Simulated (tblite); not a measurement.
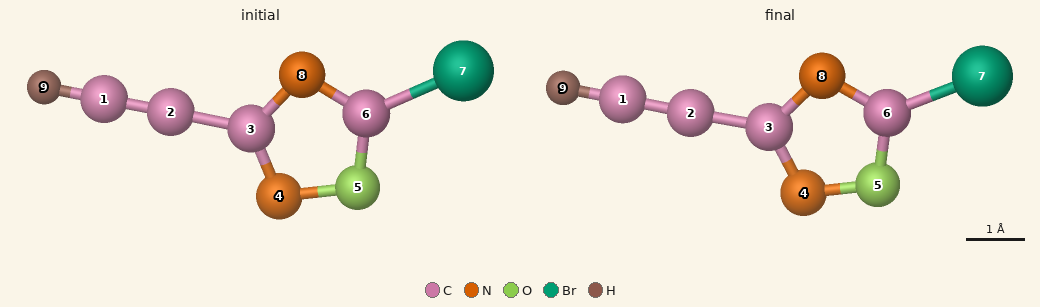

The structure of C₄HBrN₂O (charge +1, multiplicity 2) before (left) and after (right) a relaxation, at one scale.

A ball-and-stick model, seen from a free direction.

Level of theory: tblite 0.8.0, GFN2-xTB geometry optimisation, gas phase. 

What changed between the two?

Answer. Over 26 geometry steps the energy falls by 8.57 kcal/mol. The largest move after the best rigid fit is that of N4, 0.10 Å. Largest moves by element: N 0.10 Å, Br 0.10 Å, O 0.05 Å, C 0.04 Å, H 0.02 Å. Among the contacts that change: N4–O5 1.401 → 1.322 Å, C6–Br7 1.916 → 1.837 Å, C2–C3 1.436 → 1.395 Å, O5–C6 1.371 → 1.337 Å. Bond angles that change, for instance: N4–C3–N8 117.1° → 109.4°, C3–N4–O5 102.4° → 108.0°, Br7–C6–N8 122.8° → 127.1°.

Run time: the GFN2-xTB geometry optimisation behind this (9 atoms in its input) took 0.15 s of wall time on one thread of Arm Neoverse V2, with a peak memory of 0.18 GiB. The host was shared, so the time is rough.
